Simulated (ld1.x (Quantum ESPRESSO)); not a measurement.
**Ni: generating and testing a TM potential**

Task: generate the file, and judge it by its errors in other configurations, its logarithmic derivatives, its ghosts and its cutoff.

The numbers are computed with ld1.x (Quantum ESPRESSO) 7.5 (PBEsol, scalar-relativistic, spin-unpolarised reference atom).

### Step 1. The design

The settings as typed:

```
element                 : nickel (Ni, Z = 28)
type                    : norm-conserving Troullier–Martins (Kleinman–Bylander form)
frozen core             : [Ar]
valence charge          : 10
reference configuration : 3d8 4s2 4p0
partial waves           : 4s (bound): rc 2.50 bohr; 4p (bound, empty): rc 2.20 bohr; 4f channel at 0.1 Ry: rc 1.85 bohr; 3d (bound): rc 0.80 bohr
local potential         : the d channel
core correction         : not asked for
```

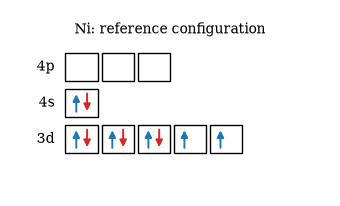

The outer shells as boxes. The arrows follow Hund's rule for the drawing; the calculation itself is spin-unpolarised.

The nodes and maxima of the atom's own shells, from an earlier all-electron run, set the scale for the radii.

All-electron outer shells of the reference configuration (PBEsol, scalar-relativistic, ld1.x):

```json
{"shell": "3s", "level (eV)": "-110.78", "outermost node (bohr)": "0.30", "outermost maximum (bohr)": "0.64"}
{"shell": "3p", "level (eV)": "-71.25", "outermost node (bohr)": "0.27", "outermost maximum (bohr)": "0.65"}
{"shell": "3d", "level (eV)": "-8.90", "outermost node (bohr)": "–", "outermost maximum (bohr)": "0.63"}
{"shell": "4s", "level (eV)": "-5.66", "outermost node (bohr)": "0.92", "outermost maximum (bohr)": "2.24"}
{"shell": "4p", "level (eV)": "-1.19", "outermost node (bohr)": "1.00", "outermost maximum (bohr)": "3.14"}
```

### Step 2. Generation

Ni.in reads:

```
 &input
   title='Ni', zed=28., rel=1, dft='PBESOL', iswitch=3,
   config='[Ar] 3d8 4s2 4p0 4f-2',
   nld=4, rlderiv=2.70, eminld=-3.0, emaxld=5.0, deld=0.02
 /
 &inputp
   pseudotype=2, tm=.true., lloc=2,
   nlcc=.false.,
   file_pseudopw='Ni.UPF', file_wfcaegen='ae.wfc', file_wfcncgen='nc.wfc', file_beta='beta', file_chi='chi'
 /
4
4S  1  0   2.00   0.00  2.50  2.50  0.0
4P  2  1   0.00   0.00  2.20  2.20  0.0
4F  4  3  -2.00   0.10  1.85  1.85  0.0
3D  3  2   8.00   0.00  0.80  0.80  0.0
 &test
   configts(1)='3d8 4s2 4p0'
 /
```

Started as:

```console
$ ld1.x < Ni.in > Ni.out
```

The output, Ni.out (without the banner and most projector matrices):

```text
     Program LD1 v.7.5
     --------------------------- All-electron run ----------------------------

     Ni
     scalar relativistic calculation

     atomic number is 28.00
     dft =PBESOL   lsd =0 sic =0 latt =0  beta=0.20 tr2=1.0E-14
     Exchange-correlation= PBESOL
                           (   1   4  10   8   0   0   0)
     mesh =1195 r(mesh) =  98.77016 a.u. xmin = -7.00 dx = 0.01250
     1 Ry =  13.60569312 eV, c = 137.03599908

     n l     nl                  e(Ry)          e(Ha)          e(eV)
     1 0     1S 1( 2.00)      -603.0081      -301.5041     -8204.3437
     2 0     2S 1( 2.00)       -72.0919       -36.0459      -980.8602
     2 1     2P 1( 6.00)       -62.0452       -31.0226      -844.1684
     3 0     3S 1( 2.00)        -8.1420        -4.0710      -110.7772
     3 1     3P 1( 6.00)        -5.2371        -2.6186       -71.2545
     3 2     3D 1( 8.00)        -0.6542        -0.3271        -8.9004
     4 0     4S 1( 2.00)        -0.4162        -0.2081        -5.6621
     4 1     4P 1( 0.00)        -0.0876        -0.0438        -1.1922

     final scf error:  5.1E-15 reached in  39 iterations

     Etot =   -3038.473244 Ry,   -1519.236622 Ha,  -41340.534517 eV

     Ekin =    3080.334450 Ry,    1540.167225 Ha,   41910.085242 eV
     Encl =   -7295.645835 Ry,   -3647.822917 Ha,  -99262.318363 eV
     Eh   =    1300.641018 Ry,     650.320509 Ha,   17696.122551 eV
     Exc  =    -123.802877 Ry,     -61.901438 Ha,   -1684.423945 eV

     normalization and overlap integrals

     s(1S/1S) =  1.000000  <r> =   0.0541  <r2> =    0.0039  r(max) =   0.0353
     s(2S/2S) =  1.000000  <r> =   0.2451  <r2> =    0.0709  r(max) =   0.2055
     s(2P/2P) =  1.000000  <r> =   0.2154  <r2> =    0.0570  r(max) =   0.1641
     s(3S/3S) =  1.000000  <r> =   0.7406  <r2> =    0.6339  r(max) =   0.6410
     s(3P/3P) =  1.000000  <r> =   0.7790  <r2> =    0.7171  r(max) =   0.6491
     s(3D/3D) =  1.000000  <r> =   1.0113  <r2> =    1.3894  r(max) =   0.6252
     s(4S/4S) =  1.000000  <r> =   2.7945  <r2> =    9.1358  r(max) =   2.2374
     s(4P/4P) =  1.000000  <r> =   4.3319  <r2> =   22.9842  r(max) =   3.1355

     ------------------------ End of All-electron run ------------------------

     --------------------- Generating NC pseudopotential ---------------------

      Generating local pot.: lloc=2, matching radius rcloc =   0.8000

      Wfc   4S  rcut= 2.504  Using Troullier-Martins method

      Wfc   4P  rcut= 2.210  Using Troullier-Martins method

      Wfc   4F  rcut= 1.855  Using Troullier-Martins method

     ------------------- End of pseudopotential generation -------------------

     [... the all-electron block is printed once more ...]


     Computing logarithmic derivative in   2.71574
     Message from routine run_pseudo:
     Warning: convergence not achieved
     Computing logarithmic derivative in   2.71574
     Computing the partial wave expansion
     R is outside the sphere for l=    0 j= 0.00
     R is outside the sphere for l=    1 j= 0.00
       no projector for channel:   2
     R is outside the sphere for l=    3 j= 0.00

     ---------------------- Testing the pseudopotential ----------------------

     Ni
     scalar relativistic calculation

     atomic number is 28.00   valence charge is 10.00
     dft =PBESOL   lsd =0 sic =0 latt =0  beta=0.20 tr2=1.0E-14
     mesh =1195 r(mesh) =  98.77016 xmin = -7.00 dx = 0.01250

     n l     nl             e AE (Ry)        e PS (Ry)    De AE-PS (Ry)
     3 2     3D   1( 8.00)       -0.65417       -0.65410       -0.00007
     1 0     4S   1( 2.00)       -0.41616       -0.41616        0.00000
     2 1     4P   1( 0.00)       -0.08762       -0.08762       -0.00000

     eps = 4.0E-12  iter =201

     Etot =   -3038.473244 Ry,   -1519.236622 Ha,  -41340.534517 eV
     Etotps =   -76.388057 Ry,     -38.194029 Ha,   -1039.312468 eV

     Ekin =     135.887525 Ry,      67.943762 Ha,    1848.843963 eV
     Encl =    -275.167786 Ry,    -137.583893 Ha,   -3743.848454 eV
     Ehrt =      74.146019 Ry,      37.073009 Ha,    1008.807976 eV
     Ecxc =     -12.471809 Ry,      -6.235905 Ha,    -169.687610 eV
     Epseu=       1.217994 Ry,       0.608997 Ha,      16.571657 eV

     ---------------------- End of pseudopotential test ----------------------
```

Run time: 2.7 s. Hardware: 1 thread of Neoverse-V1, shared host. (Generation and the later configuration tests together.)

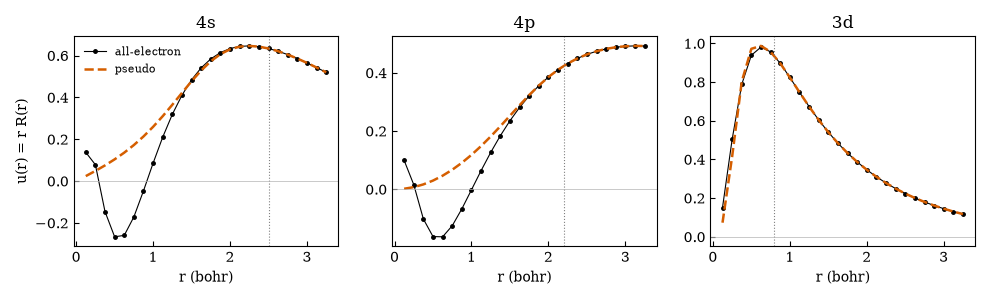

Bound waves of the atom and their pseudo partners (4s, 4p, 3d), with the matching radii dotted. The curves join 26 sampled radii, too few to resolve the innermost nodes.

### Step 3. Testing the new file in other configurations

Ni.test.in reads:

```
 &input
   title='Ni', zed=28., rel=1, dft='PBESOL', iswitch=2,
   config='[Ar] 3d8 4s2 4p0 4f-2'
 /
 &test
   file_pseudo='Ni.UPF', nconf=8,
   configts(1)='3d8 4s2 4p0',
   configts(2)='3d8 4s1 4p0',
   configts(3)='3d8 4s0 4p0',
   configts(4)='3d7 4s0 4p0',
   configts(5)='3d8 4s0 4p2',
   configts(6)='3d6 4s0 4p0',
   configts(7)='3d9 4s0 4p0',
   configts(8)='3d9 4s1 4p0'
 /
```

Started as:

```console
$ ld1.x < Ni.test.in > Ni.test.out
```

Ni.test.out, the pseudopotential blocks, each with the warnings that came before it:

```text
     Warning: convergence not achieved
     ---------------------- Testing the pseudopotential ----------------------

     Ni
     scalar relativistic calculation

     atomic number is 28.00   valence charge is 10.00
     dft =PBESOL   lsd =0 sic =0 latt =0  beta=0.20 tr2=1.0E-14
     mesh =1195 r(mesh) =  98.77016 xmin = -7.00 dx = 0.01250

     n l     nl             e AE (Ry)        e PS (Ry)    De AE-PS (Ry)
     3 2     3D   1( 8.00)       -0.65417       -0.65410       -0.00007
     1 0     4S   1( 2.00)       -0.41616       -0.41616        0.00000
     2 1     4P   1( 0.00)       -0.08762       -0.08762       -0.00000

     eps = 3.0E-12  iter =201

     Etot =   -3038.473244 Ry,   -1519.236622 Ha,  -41340.534517 eV
     Etotps =   -76.388057 Ry,     -38.194029 Ha,   -1039.312468 eV

     Ekin =     135.887525 Ry,      67.943762 Ha,    1848.843963 eV
     Encl =    -275.167786 Ry,    -137.583893 Ha,   -3743.848454 eV
     Ehrt =      74.146019 Ry,      37.073009 Ha,    1008.807976 eV
     Ecxc =     -12.471809 Ry,      -6.235905 Ha,    -169.687610 eV
     Epseu=       1.217994 Ry,       0.608997 Ha,      16.571657 eV

     ---------------------- End of pseudopotential test ----------------------

     Warning: convergence not achieved
     ---------------------- Testing the pseudopotential ----------------------

     Ni
     [...]
     n l     nl             e AE (Ry)        e PS (Ry)    De AE-PS (Ry)
     3 2     3D   1( 8.00)       -1.31961       -1.31310       -0.00652  !
     1 0     4S   1( 1.00)       -0.96845       -0.96854        0.00009
     2 1     4P   1( 0.00)       -0.55314       -0.55322        0.00008

     eps = 1.3E-11  iter =201

     Etot =   -3037.787020 Ry,   -1518.893510 Ha,  -41331.197968 eV
     Etotps =   -75.701777 Ry,     -37.850888 Ha,   -1029.975144 eV
     dEtot_ae =       0.686224 Ry
     dEtot_ps =       0.686281 Ry,   Delta E=      -0.000057 Ry

     [...]
     ---------------------- End of pseudopotential test ----------------------

     Warning: n=1, l=0 expected 0 nodes, found 1
     Warning: n=2, l=1 expected 0 nodes, found 1
     ---------------------- Testing the pseudopotential ----------------------

     Ni
     [...]
     n l     nl             e AE (Ry)        e PS (Ry)    De AE-PS (Ry)
     3 2     3D   1( 8.00)       -2.08291       -2.07407       -0.00884  !
     1 0     4S   1( 0.00)       -1.57641       -1.67006        0.09365  !
     2 1     4P   1( 0.00)       -1.08772       -1.18400        0.09627  !

     eps = 1.7E-15  iter = 14

     Etot =   -3036.518386 Ry,   -1518.259193 Ha,  -41313.937317 eV
     Etotps =   -74.432286 Ry,     -37.216143 Ha,   -1012.702847 eV
     dEtot_ae =       1.954858 Ry
     dEtot_ps =       1.955771 Ry,   Delta E=      -0.000913 Ry

     [...]
     ---------------------- End of pseudopotential test ----------------------

     ---------------------- Testing the pseudopotential ----------------------

     Ni
     [...]
     n l     nl             e AE (Ry)        e PS (Ry)    De AE-PS (Ry)
     3 2     3D   1( 7.00)       -3.45662       -3.46813        0.01151  !
     1 0     4S   1( 0.00)       -2.43992       -2.43992        0.00000
     2 1     4P   1( 0.00)       -1.84973       -1.84973        0.00000

     eps = 8.2E-15  iter = 11

     Etot =   -3033.766837 Ry,   -1516.883419 Ha,  -41276.500594 eV
     Etotps =   -71.681604 Ry,     -35.840802 Ha,    -975.277906 eV
     dEtot_ae =       4.706407 Ry
     dEtot_ps =       4.706453 Ry,   Delta E=      -0.000047 Ry

     [...]
     ---------------------- End of pseudopotential test ----------------------

     ---------------------- Testing the pseudopotential ----------------------

     Ni
     [...]
     n l     nl             e AE (Ry)        e PS (Ry)    De AE-PS (Ry)
     3 2     3D   1( 8.00)       -0.91605       -0.91569       -0.00036
     1 0     4S   1( 0.00)       -0.57760       -0.57809        0.00049
     2 1     4P   1( 2.00)       -0.20744       -0.20731       -0.00013

     eps = 7.9E-15  iter = 23

     Etot =   -3037.771887 Ry,   -1518.885944 Ha,  -41330.992073 eV
     Etotps =   -75.686261 Ry,     -37.843130 Ha,   -1029.764039 eV
     dEtot_ae =       0.701357 Ry
     dEtot_ps =       0.701797 Ry,   Delta E=      -0.000440 Ry

     [...]
     ---------------------- End of pseudopotential test ----------------------

     ---------------------- Testing the pseudopotential ----------------------

     Ni
     [...]
     n l     nl             e AE (Ry)        e PS (Ry)    De AE-PS (Ry)
     3 2     3D   1( 6.00)       -5.02992       -5.09266        0.06274  !
     1 0     4S   1( 0.00)       -3.40905       -3.40905        0.00000
     2 1     4P   1( 0.00)       -2.72761       -2.72761        0.00000

     eps = 5.9E-15  iter = 18

     Etot =   -3029.539189 Ry,   -1514.769595 Ha,  -41218.980514 eV
     Etotps =   -67.419250 Ry,     -33.709625 Ha,    -917.285632 eV
     dEtot_ae =       8.934054 Ry
     dEtot_ps =       8.968807 Ry,   Delta E=      -0.034753 Ry

     [...]
     ---------------------- End of pseudopotential test ----------------------

     ---------------------- Testing the pseudopotential ----------------------

     Ni
     [...]
     n l     nl             e AE (Ry)        e PS (Ry)    De AE-PS (Ry)
     3 2     3D   1( 9.00)       -0.95142       -0.94452       -0.00689  !
     1 0     4S   1( 0.00)       -0.83906       -0.84562        0.00656  !
     2 1     4P   1( 0.00)       -0.46406       -0.46971        0.00564  !

     eps = 5.7E-15  iter = 14

     Etot =   -3038.012846 Ry,   -1519.006423 Ha,  -41334.270486 eV
     Etotps =   -75.917690 Ry,     -37.958845 Ha,   -1032.912799 eV
     dEtot_ae =       0.460398 Ry
     dEtot_ps =       0.470367 Ry,   Delta E=      -0.009969 Ry

     [...]
     ---------------------- End of pseudopotential test ----------------------

     Warning: convergence not achieved
     ---------------------- Testing the pseudopotential ----------------------

     Ni
     [...]
     n l     nl             e AE (Ry)        e PS (Ry)    De AE-PS (Ry)
     3 2     3D   1( 9.00)       -0.34286       -0.34025       -0.00261
     1 0     4S   1( 1.00)       -0.33024       -0.33493        0.00469
     2 1     4P   1( 0.00)       -0.05116       -0.05293        0.00177

     eps = 7.5E-13  iter =201

     Etot =   -3038.591457 Ry,   -1519.295729 Ha,  -41342.142892 eV
     Etotps =   -76.502262 Ry,     -38.251131 Ha,   -1040.866300 eV
     dEtot_ae =      -0.118213 Ry
     dEtot_ps =      -0.114205 Ry,   Delta E=      -0.004009 Ry

     [...]
     ---------------------- End of pseudopotential test ----------------------
```

Excitation and ionisation energies from 3d8 4s2 4p0, with the error of the potential. A star marks tests that logged a warning.

```csv
valence configuration,charge,ΔE all-electron (eV),error AE − PS (meV)
3d8 4s1 4p0 *,+1,9.337,-0.8
3d8 4s0 4p0 *,+2,26.597,-12
3d7 4s0 4p0,+3,64.034,-0.6
3d8 4s0 4p2,0,9.542,-6.0
3d6 4s0 4p0,+4,121.554,-473
3d9 4s0 4p0,+1,6.264,-136
3d9 4s1 4p0 *,0,-1.608,-55
```

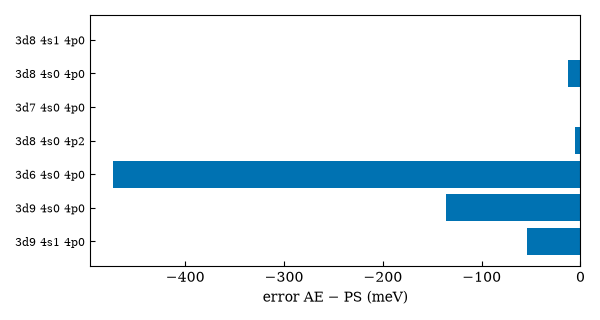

Error of the potential in each test configuration.

### Step 4. Does it scatter like the atom?

Taken from the files of the generation run. The phase is arctan(r·u′/u) with u = r·R, unwrapped, with energies in Ry. A pole is an energy at which the radial function vanishes at the test radius. The pseudo phase is shifted by a multiple of π to meet the all-electron one at the reference energy. Levels narrower than the energy grid can be missing from the poles. The last column is the largest difference on the grid between −1 and +1 Ry.

| channel | radius (bohr) | reference (Ry) | poles AE | poles PS | window around the reference with phases within 0.05 rad (Ry) | largest difference near zero (rad) |
| --- | --- | --- | --- | --- | --- | --- |
| s | 2.72 | -0.42 | 0.93 | 0.48, 1.28 | below 0.3 | 3.028 |
| p | 2.72 | -0.09 | 1.91 | 1.76 | below 2.4 | 0.011 |
| d | 2.72 | -0.65 | -0.58, 3.66 | -0.58, 3.68 | the whole range | 0.001 |
| f | 2.72 | 0.10 | 4.56 | 4.53 | below 4.9 | 0.000 |

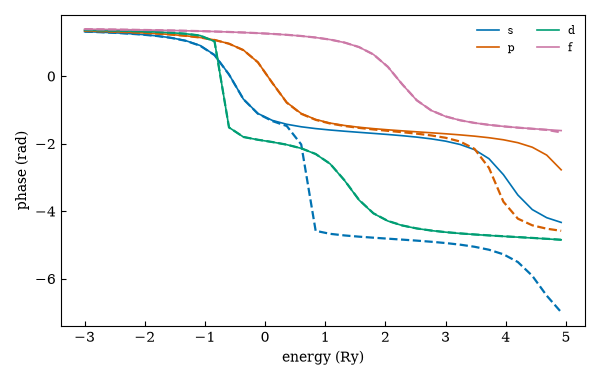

Phases by channel: all-electron solid, pseudo dashed.

### Step 5. Cutoff and ghost test in a Bessel basis

A separate test, outside the generator: the pseudo-atom's Hamiltonian at the reference potential is diagonalised in spherical Bessel functions j_l(qr) that vanish at 20 bohr, with q² up to the cutoff.

All-electron valence levels (Ry): 4s -0.4162, 4p -0.0876, 3d -0.6542. The lowest levels of each channel (Ry) by cutoff; the last column sums, over occupied levels, occupation times the distance from the level at 400 Ry. A positive value at high cutoff is not a bound level.

```csv
cutoff (Ry),s #1,s #2,p #1,p #2,f #1,d #1,Σ f·Δε (mRy)
8,-1.7930,-0.4117,-0.0870,0.0495,0.1135,0.0636,5749.3
18,-14.3571,-0.4155,-0.0876,0.0495,0.1135,0.0633,5738.6
35,-26.8704,-0.4161,-4.4398,-0.0876,0.1135,0.0626,5732.4
55,-35.2616,-0.4162,-9.5400,-0.0876,0.1135,0.0611,5719.7
90,-40.8811,-0.4162,-15.4367,-0.0876,0.1135,-0.0094,5156.0
140,-42.8832,-0.4162,-18.7199,-0.0876,0.1135,-0.3848,2152.8
230,-43.1946,-0.4162,-19.6323,-0.0876,0.1135,-0.6378,129.1
300,-43.1963,-0.4162,-19.6514,-0.0876,0.1135,-0.6536,2.8
400,-43.2012,-0.4162,-19.6526,-0.0876,0.1135,-0.6539,0.0
```

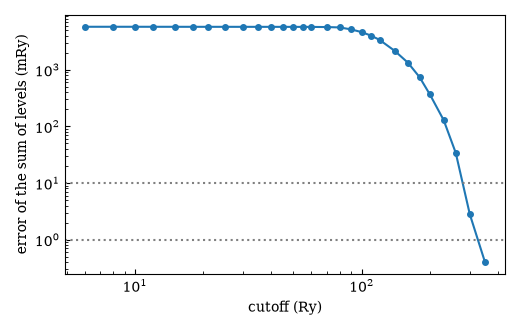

Occupation-weighted error of the valence levels against the cutoff; the dotted lines mark 10 and 1 mRy.

The sum stays within 10 mRy from 300 Ry and within 1 mRy only somewhere over 300 Ry. The sum leaves out empty levels, which can need more. Ghost test: ghost states, bound below the all-electron valence or empty levels of the same l: s at -587.8 eV, p at -267.4 eV.

### Step 6. Results

```
                                                quantity                             value
               cutoffs for 10 and 1 mRy, occupied levels            300 Ry and over 300 Ry
                                            bound ghosts  s at -587.78 eV, p at -267.39 eV
                            largest test error (AE − PS)         -473 meV, for 3d6 4s0 4p0
largest phase difference near zero energy, channels read                         3.028 rad
```

**Reading.** It has a bound ghost (s, p), a state that the atom doesn't have, and that rules the file out. The worst unpolarised test, 3d6 4s0 4p0, is off by 473 meV on 121.6 eV; by total energies transferability rates as poor. That test lies far up in energy; among those under 40 eV, nearer to bonding, the largest error is 136 meV. By its cutoff, 300 Ry for the looser tolerance, it is very hard. The tighter tolerance needs over 300 Ry, and converged work needs a cutoff nearer that. The slowest occupied level is 3d: taken alone it needs 300 Ry to come within 1 mRy, against 18 Ry for 4s. Near zero energy the largest phase difference among the channels read is 3.03 rad, in the s channel. A step near π is an extra or missing state, not a misfit of shape. The pseudo curves have a pole with no partner nearby in the atom's: s at 0.48 Ry. At positive energy that is a spurious or a displaced resonance.
